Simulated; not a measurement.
TaSeS

```xyz
15
Lattice="0.0046 -5.8667 0.0000 -0.0169 0.0001 -6.0355 8.4572 2.9266 0.0242" Properties=species:S:1:pos:R:3 pbc="T T T"
Ta    1.6943   -2.8493   -6.0276
Ta    5.0870   -2.9416    0.0089
Ta    3.3502    0.2033    0.0030
Ta    8.3933    2.7829    0.0021
Ta    6.8413   -0.1543   -0.0176
Se    1.6497   -0.9411   -4.3235
Se    5.0764   -0.9616   -4.3727
Se    3.3605   -3.8540   -4.2694
S     8.4461   -1.0366   -4.5386
S     6.7404    1.8799   -4.5298
Se    3.3864   -1.8899   -1.6375
Se    6.7907   -2.0129   -1.7523
S     5.0912    0.9691   -1.4912
S     1.6746   -4.8561   -1.4874
S     0.0067   -1.9914   -1.5856
```

Space group P1; a generated structure, not necessarily the stable one; computed without spin polarisation.

All numbers below come from DFT PBE+D3(BJ), scalar-relativistic, plane waves, PAW.

The density is the valence pseudo-density of a PAW calculation; it isn't the true density close to the nuclei.

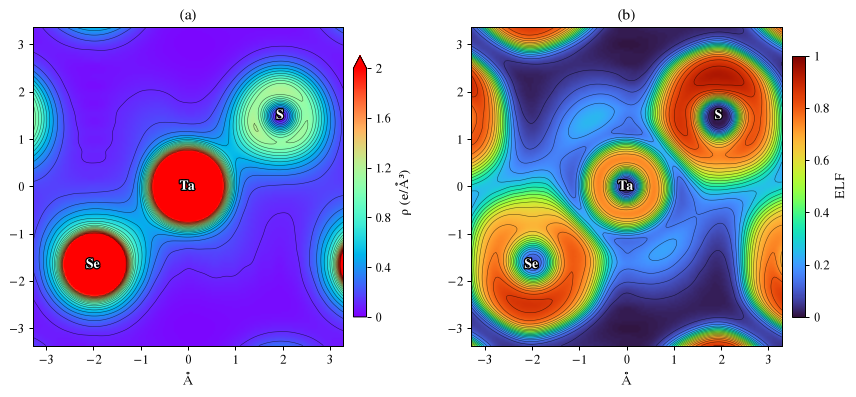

Figure 1. (a) valence electron density; (b) electron localisation function on the (001) plane of the conventional cell.

**Read the bonding off the picture.**

Atoms in the plane: Ta, Se and S. Ta–S (2.46 Å): ρ at the midpoint is about 0.53 e/Å³; the ELF peaks at about 0.85 in the valence shell of S, 0.8 Å from its nucleus, and is about 0.40 at the midpoint. Ta–Se (2.58 Å): the density is about 0.48 e/Å³ at the midpoint; the ELF is about 0.45 at the midpoint. Between the atoms the lowest density in this plane is 0.02 e/Å³. The features right at Ta lie inside the PAW spheres, where the map follows smoothed inner orbitals and isn't to be read closely.

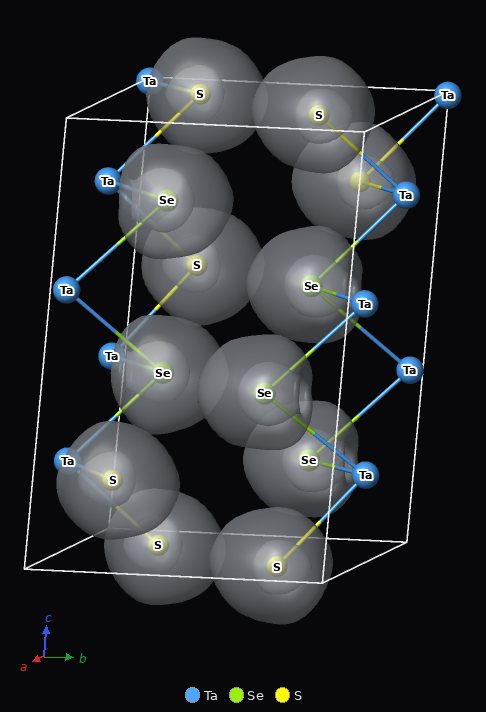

Figure 2. Isosurface of the electron localisation function at 0.7 (grey), seen slightly off an axis. Core shells and regions of very low density are left out. Sticks mark near contacts.

**What do the ELF domains correspond to?**

The surface consists of five regions wrapped around S (the valence shell of each) and five regions wrapped around Se (the valence shell of each), counted in one cell of 15 atoms. Regions shared between cells count once. Along the contacts the grid gives the following. Ta–S (2.39 Å): the ELF peaks at about 0.85 in the valence shell of S, 0.8 Å from its nucleus, and is about 0.45 at the midpoint. Ta–Se (2.53 Å): the ELF is about 0.45 at the midpoint.

**Metal or insulator at this level of theory?**

It is metallic or semimetallic at this level of theory: no gap opens; semilocal functionals without U, or without the true magnetic order, often close the gap of such compounds.

Run time: the run behind this (15 atoms in its input) needed 85 s (wall time) on 4 threads of Intel Xeon at 2.7 GHz, with a peak memory of 1.9 GiB. The command was `dft run input.yaml --threads 4 --pin off --max-ram 10240MiB --backend cpu --events-out ev --progress --plain --runs-dir out`. The host was shared, so the time is rough. The program was a development build.
